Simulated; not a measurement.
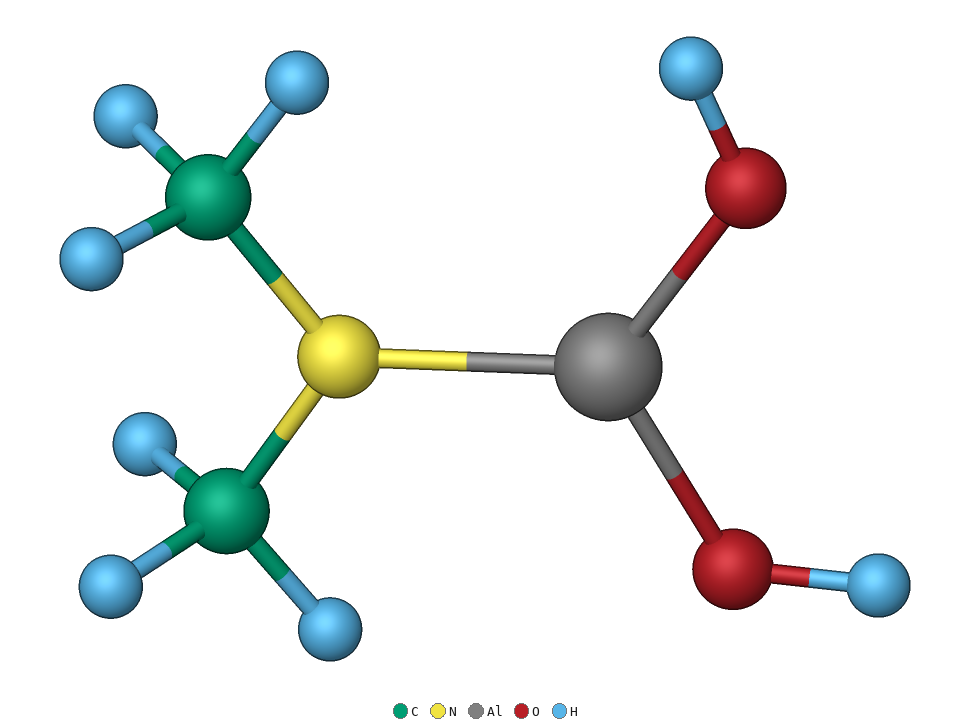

Source: calculation with the program.

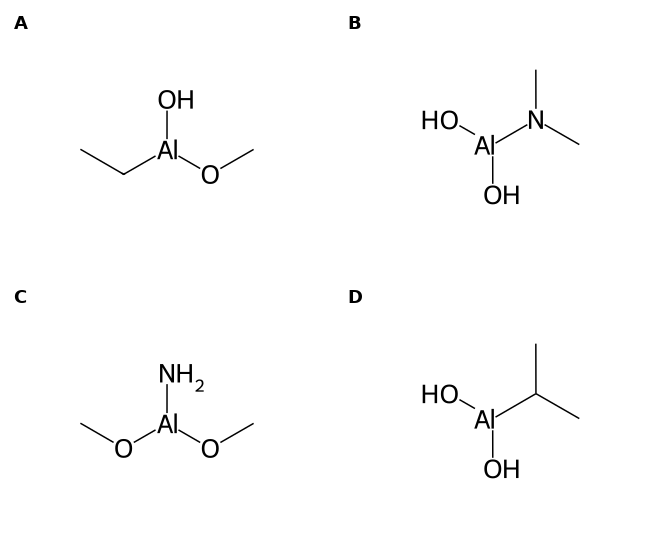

> Which structural formula matches the 3D model?

B, `C[N](C)[Al]([OH])[OH]`.

Time and hardware: 4 timed runs behind this took 21 to 47 s of wall time each, on 2 to 4 threads of various AMD EPYC, Arm Neoverse and Intel Xeon processors. Shared hosts; development build.
